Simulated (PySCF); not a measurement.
C$_{4}$H$_{12}$FNSi: geometry relaxation

The run: geometry relaxation of C$_{4}$H$_{12}$FNSi. Method and program: PBE0-D3(BJ)/def2-SVP geometry optimisation, gas phase (PySCF 2.14.0).

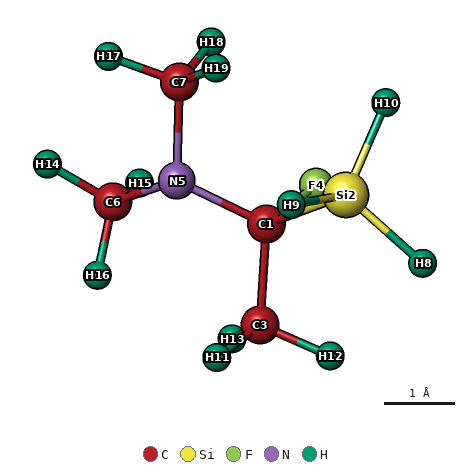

Fig. 1: The structure as given in the input (ball-and-stick view, seen at a tilt; atoms are numbered from 1 in the order of the input). Bond lengths as drawn: C–C 1.48 Å, C–F 1.46 Å, C–H 1.08 to 1.11 Å, C–N 1.44 to 1.45 Å, C–Si 1.93 Å and H–Si 1.46 to 1.48 Å.

## Input
```
{"job": {"xc": "PBE0", "basis": "def2-SVP", "d3": "d3bj", "grid": 2, "kind": "geom", "shake": 0.01}, "charge": 0, "multiplicity": 1}
C      0.595179    -0.092225    -0.221624
Si     1.650829     1.336812     0.540388
C      1.240547    -1.419362    -0.078636
F      0.611318     0.205489    -1.651577
N     -0.768007    -0.089105     0.241752
C     -1.602464    -1.158309    -0.260959
C     -1.438231     1.191287     0.134083
H      3.069057     0.987142     0.291974
H      1.374565     1.395975     1.995978
H      1.372877     2.606943    -0.116439
H      1.165697    -1.748800     0.970506
H      2.318171    -1.327735    -0.322869
H      0.789701    -2.150067    -0.738666
H     -2.619258    -1.041547     0.152077
H     -1.664359    -1.175534    -1.353944
H     -1.212595    -2.106878     0.088747
H     -2.437411     1.111009     0.572820
H     -1.564678     1.524955    -0.902904
H     -0.901858     1.947762     0.687500
```

The first line tells a small driver script what to run in PySCF; the rest is the geometry in Å.

Machine: 1 CPU thread, shared host.

Launch command:
```bash
OMP_NUM_THREADS=1 python <driver script> task.json out
```

## What the program printed
```
step   0  E = -602.92348642  max force = 0.027748
step   1  E = -602.92688924  max force = 0.007966
step   2  E = -602.92716634  max force = 0.001634
step   3  E = -602.92721891  max force = 0.001638
step   4  E = -602.92725859  max force = 0.001582
step   5  E = -602.92728388  max force = 0.000692
step   6  E = -602.92729776  max force = 0.000404
optimisation converged
```

## Trajectory as extended XYZ (Å, eV, eV/Å), 7 frames, from step=0 to step=6
```
19
Properties=species:S:1:pos:R:3:forces:R:3 step=0 energy=-16406.38373
C     0.5952   -0.0922   -0.2216   -1.4269   0.9504  -0.4900
Si    1.6508    1.3368    0.5404   -0.1354  -0.7561  -0.0259
C     1.2406   -1.4194   -0.0786    1.1769  -0.0978   0.5652
F     0.6113    0.2055   -1.6516    0.1630  -0.1114   0.5343
N    -0.7680   -0.0891    0.2417    0.5285   0.3588  -0.2132
C    -1.6025   -1.1583   -0.2610   -0.0766   0.2584   0.3869
C    -1.4382    1.1913    0.1341   -0.1341  -0.6623  -0.1130
H     3.0691    0.9871    0.2920    0.2235  -0.0362   0.0255
H     1.3746    1.3960    1.9960    0.0473   0.1102   0.2271
H     1.3729    2.6069   -0.1164   -0.1636   0.6054  -0.2149
H     1.1657   -1.7488    0.9705   -0.0315  -0.1002  -0.0991
H     2.3182   -1.3277   -0.3229   -0.3288  -0.2092  -0.0355
H     0.7897   -2.1501   -0.7387   -0.1736  -0.4122  -0.3062
H    -2.6193   -1.0415    0.1521    0.1417  -0.0506  -0.0739
H    -1.6644   -1.1755   -1.3539   -0.0917  -0.0152  -0.4087
H    -1.2126   -2.1069    0.0887    0.0336  -0.5755   0.0750
H    -2.4374    1.1110    0.5728   -0.1491   0.0097   0.1668
H    -1.5647    1.5250   -0.9029    0.0458   0.1601  -0.3345
H    -0.9019    1.9478    0.6875    0.3509   0.5739   0.3342
19
Properties=species:S:1:pos:R:3:forces:R:3 step=1 energy=-16406.47632
C     0.5903   -0.0946   -0.1395    0.4096  -0.0631   0.0766
Si    1.5710    1.3311    0.7174    0.0170   0.0370  -0.0142
C     1.2373   -1.4267    0.1922   -0.1810  -0.0549  -0.0365
F     0.9274    0.1198   -1.5214   -0.1730   0.1006  -0.1119
N    -0.7989   -0.0722    0.0746   -0.0695   0.0240  -0.0615
C    -1.5795   -1.1471   -0.5030   -0.0111  -0.0767  -0.0069
C    -1.4447    1.2070   -0.0938   -0.0694   0.1290   0.0865
H     3.0178    1.0138    0.5274   -0.0166  -0.0021   0.0294
H     1.2714    1.4203    2.1810   -0.0158  -0.0413  -0.0172
H     1.2992    2.6571    0.0900    0.0059  -0.0153  -0.0162
H     1.0711   -1.6968    1.2431   -0.0346  -0.0250   0.0653
H     2.3135   -1.3742    0.0020    0.1278  -0.0044  -0.0049
H     0.8290   -2.2196   -0.4536    0.0605   0.0112   0.0509
H    -2.6160   -1.0528   -0.1495   -0.0364  -0.0148  -0.0296
H    -1.5894   -1.1356   -1.6124   -0.0003   0.0200   0.0582
H    -1.2183   -2.1298   -0.1712    0.0105   0.0299  -0.0049
H    -2.4703    1.1517    0.3019   -0.0168   0.0142  -0.0299
H    -1.4975    1.5433   -1.1490    0.0175  -0.0140   0.0210
H    -0.9254    1.9881    0.4854   -0.0242  -0.0545  -0.0544
19
Properties=species:S:1:pos:R:3:forces:R:3 step=2 energy=-16406.48386
C     0.5958   -0.0922   -0.1441    0.0840  -0.0121  -0.0475
Si    1.5773    1.3301    0.7139   -0.0105   0.0218  -0.0048
C     1.2374   -1.4284    0.1913   -0.0208   0.0279  -0.0481
F     0.9032    0.1350   -1.5333   -0.0352  -0.0132   0.0274
N    -0.7977   -0.0680    0.0747   -0.0706   0.0075   0.0653
C    -1.5758   -1.1477   -0.5003    0.0148  -0.0089   0.0080
C    -1.4508    1.2111   -0.0908    0.0199   0.0067   0.0023
H     3.0240    1.0122    0.5333    0.0027  -0.0035   0.0153
H     1.2672    1.4042    2.1752   -0.0099  -0.0180  -0.0015
H     1.3072    2.6570    0.0885    0.0032  -0.0098  -0.0098
H     1.0633   -1.6941    1.2444   -0.0164   0.0164  -0.0081
H     2.3190   -1.3813    0.0079    0.0028  -0.0016   0.0202
H     0.8346   -2.2260   -0.4492    0.0202  -0.0052   0.0006
H    -2.6156   -1.0627   -0.1518    0.0023   0.0075  -0.0029
H    -1.5837   -1.1339   -1.6079   -0.0036  -0.0002  -0.0031
H    -1.2059   -2.1265   -0.1690   -0.0021   0.0044  -0.0015
H    -2.4788    1.1559    0.2987    0.0075  -0.0190  -0.0086
H    -1.4991    1.5458   -1.1460    0.0046   0.0027  -0.0029
H    -0.9336    1.9921    0.4861    0.0072  -0.0033  -0.0003
19
Properties=species:S:1:pos:R:3:forces:R:3 step=3 energy=-16406.48530
C     0.5975   -0.0928   -0.1489    0.0111   0.0000  -0.0842
Si    1.5735    1.3297    0.7123   -0.0010   0.0104   0.0097
C     1.2402   -1.4273    0.1852    0.0140   0.0187  -0.0121
F     0.8944    0.1373   -1.5390   -0.0108  -0.0222   0.0304
N    -0.7965   -0.0687    0.0766   -0.0174  -0.0046   0.0725
C    -1.5771   -1.1479   -0.4958    0.0120   0.0125   0.0013
C    -1.4455    1.2119   -0.0894    0.0016  -0.0140  -0.0171
H     3.0222    1.0147    0.5435    0.0050  -0.0011   0.0084
H     1.2510    1.3943    2.1712   -0.0053  -0.0009   0.0014
H     1.3032    2.6557    0.0859    0.0091  -0.0022  -0.0049
H     1.0579   -1.6905    1.2376   -0.0050   0.0003  -0.0078
H     2.3239   -1.3781    0.0115   -0.0137   0.0009   0.0186
H     0.8461   -2.2281   -0.4559   -0.0030  -0.0021  -0.0151
H    -2.6163   -1.0603   -0.1463    0.0030   0.0030   0.0017
H    -1.5873   -1.1347   -1.6033   -0.0009  -0.0036  -0.0099
H    -1.2080   -2.1267   -0.1644    0.0038  -0.0049   0.0026
H    -2.4741    1.1570    0.2979   -0.0004  -0.0015  -0.0020
H    -1.4910    1.5465   -1.1448    0.0014   0.0060  -0.0029
H    -0.9260    1.9908    0.4877   -0.0033   0.0054   0.0094
19
Properties=species:S:1:pos:R:3:forces:R:3 step=4 energy=-16406.48638
C     0.5990   -0.0899   -0.1554   -0.0395   0.0268  -0.0814
Si    1.5742    1.3298    0.7124   -0.0042  -0.0140   0.0178
C     1.2392   -1.4248    0.1750    0.0425  -0.0133   0.0260
F     0.8852    0.1407   -1.5457   -0.0016  -0.0126   0.0255
N    -0.7950   -0.0669    0.0810    0.0292  -0.0027   0.0433
C    -1.5730   -1.1490   -0.4882   -0.0154   0.0080  -0.0032
C    -1.4456    1.2123   -0.0887    0.0024  -0.0172  -0.0309
H     3.0244    1.0109    0.5616    0.0015  -0.0001   0.0000
H     1.2345    1.3876    2.1676   -0.0012   0.0144   0.0002
H     1.3148    2.6562    0.0832    0.0036   0.0056  -0.0021
H     1.0445   -1.6901    1.2245    0.0026  -0.0157  -0.0037
H     2.3249   -1.3759    0.0158   -0.0087   0.0026   0.0073
H     0.8522   -2.2239   -0.4728   -0.0050   0.0098  -0.0166
H    -2.6118   -1.0626   -0.1373    0.0006  -0.0045   0.0018
H    -1.5857   -1.1385   -1.5959    0.0023  -0.0032  -0.0049
H    -1.2001   -2.1257   -0.1549   -0.0058  -0.0033   0.0008
H    -2.4757    1.1536    0.2935   -0.0034   0.0081   0.0029
H    -1.4874    1.5465   -1.1445    0.0004   0.0022   0.0011
H    -0.9306    1.9927    0.4902   -0.0003   0.0092   0.0160
19
Properties=species:S:1:pos:R:3:forces:R:3 step=5 energy=-16406.48706
C     0.5997   -0.0896   -0.1600   -0.0354   0.0299  -0.0320
Si    1.5709    1.3298    0.7144   -0.0005  -0.0178   0.0117
C     1.2435   -1.4240    0.1661    0.0152  -0.0221   0.0294
F     0.8786    0.1427   -1.5493   -0.0004  -0.0054   0.0116
N    -0.7940   -0.0678    0.0852    0.0356  -0.0038   0.0095
C    -1.5746   -1.1498   -0.4810   -0.0095   0.0012  -0.0085
C    -1.4426    1.2120   -0.0890   -0.0036  -0.0012  -0.0183
H     3.0225    1.0098    0.5786   -0.0002  -0.0004  -0.0031
H     1.2174    1.3884    2.1664   -0.0004   0.0165  -0.0017
H     1.3195    2.6558    0.0810    0.0030   0.0061   0.0006
H     1.0403   -1.6994    1.2114    0.0000  -0.0124  -0.0042
H     2.3303   -1.3702    0.0187   -0.0005   0.0046  -0.0038
H     0.8650   -2.2184   -0.4928   -0.0066   0.0062  -0.0128
H    -2.6128   -1.0612   -0.1288    0.0015  -0.0029   0.0019
H    -1.5891   -1.1422   -1.5890    0.0033  -0.0006   0.0019
H    -1.2033   -2.1266   -0.1460    0.0028  -0.0055   0.0022
H    -2.4745    1.1550    0.2883   -0.0016   0.0059   0.0032
H    -1.4790    1.5459   -1.1452    0.0020  -0.0016   0.0043
H    -0.9298    1.9924    0.4926   -0.0048   0.0033   0.0080
19
Properties=species:S:1:pos:R:3:forces:R:3 step=6 energy=-16406.48744
C     0.5993   -0.0878   -0.1613   -0.0078   0.0053   0.0208
Si    1.5695    1.3305    0.7179    0.0036  -0.0101  -0.0008
C     1.2437   -1.4242    0.1590    0.0047  -0.0134   0.0095
F     0.8741    0.1462   -1.5494    0.0043   0.0068  -0.0100
N    -0.7933   -0.0675    0.0889    0.0093  -0.0026  -0.0101
C    -1.5731   -1.1514   -0.4757   -0.0072  -0.0037  -0.0016
C    -1.4420    1.2119   -0.0896   -0.0078   0.0048  -0.0021
H     3.0212    1.0064    0.5918   -0.0007  -0.0010  -0.0017
H     1.2073    1.3963    2.1673   -0.0015   0.0089  -0.0013
H     1.3272    2.6562    0.0796   -0.0002   0.0017   0.0008
H     1.0343   -1.7119    1.1997   -0.0021  -0.0028  -0.0021
H     2.3313   -1.3674    0.0188    0.0022   0.0014  -0.0051
H     0.8695   -2.2106   -0.5121    0.0021   0.0042  -0.0033
H    -2.6113   -1.0637   -0.1235    0.0002   0.0001   0.0003
H    -1.5872   -1.1465   -1.5836    0.0014   0.0010   0.0030
H    -1.2006   -2.1273   -0.1384    0.0005   0.0018   0.0002
H    -2.4757    1.1552    0.2829   -0.0009   0.0015   0.0007
H    -1.4729    1.5453   -1.1460    0.0017  -0.0013   0.0024
H    -0.9333    1.9932    0.4953   -0.0017  -0.0024   0.0006
```

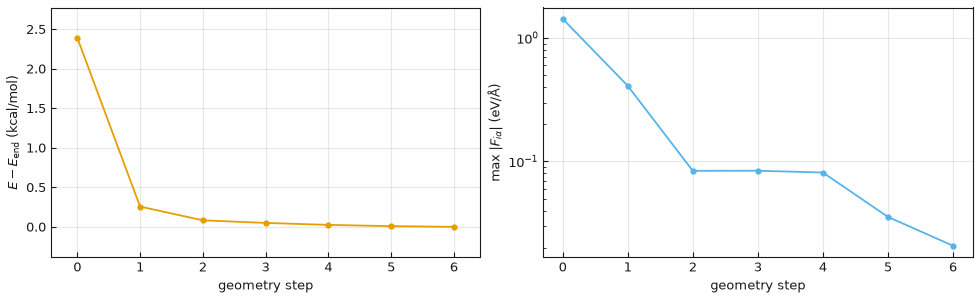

Fig. 2: Progress of the relaxation, step by step (steps are counted from 0).

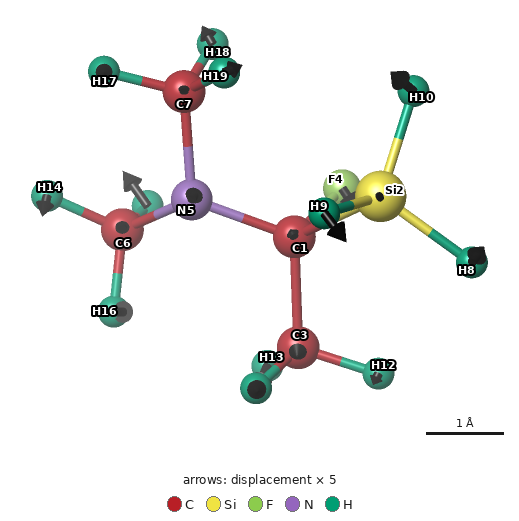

Fig. 3: The starting structure with the displacements as black arrows, magnified 5 times (ball-and-stick view, seen at a tilt). The two geometries are laid on each other by the best rigid fit. The largest moves after the best rigid fit, 0.12 Å, are those of H15 and H16. Largest moves by element: H 0.12 Å, F 0.07 Å, C 0.06 Å, N 0.06 Å, Si 0.02 Å. Distances before and after: C1–C3 1.483 → 1.518 Å, Si2–H10 1.457 → 1.491 Å, C1–F4 1.461 → 1.434 Å, C1–N5 1.440 → 1.415 Å. Among the angles that change: Si2–C1–C3 112.7° → 109.7°, C1–Si2–H9 108.3° → 110.6°, H9–Si2–H10 111.9° → 109.7°. Over 6 geometry steps the energy falls by 2.39 kcal/mol. The largest force component goes from 1.4 to 0.021 eV/Å. (Atoms are counted from 1 in the order of the input.)

## Key numbers

- outcome: converged
- total energy: −602.927298 hartree
- dipole moment: 1.57 D
- point group: C1
- wall time: 3 min
- peak memory: 0.79 GiB

Hardware used: one thread of Arm Neoverse V1. The machine was shared with other jobs.
